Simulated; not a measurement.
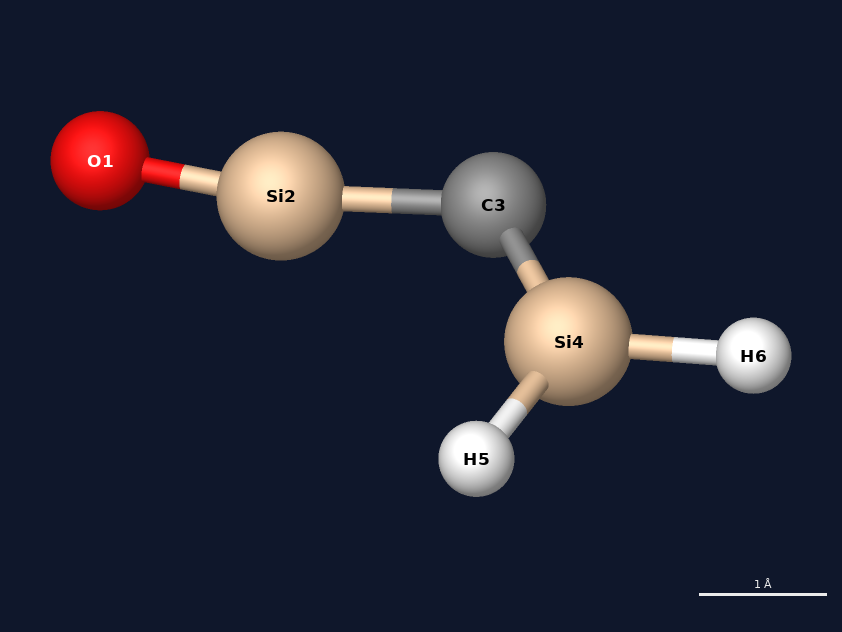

Orthographic view with a scale bar. Computed geometry: PBE0-D4/def2-TZVP optimisation. No frequency run is at hand to confirm it as a minimum.

Give an XYZ file in the frame of the picture: x to the right, y up, z towards the viewer, origin at the mean of the atomic positions.

```xyz
6
CH2OSi2
O   -2.73   0.99  -1.26
Si  -1.30   0.71  -0.85
C    0.38   0.64  -0.64
Si   0.97  -0.44   0.53
H    0.24  -1.36   1.44
H    2.43  -0.55   0.77
```

Run time: the PBE0-D4/def2-TZVP run behind this (6 atoms in its input) took 25 s of wall time on 2 threads of Arm Neoverse V2. The host was shared, so the time is rough. The program was a development build.
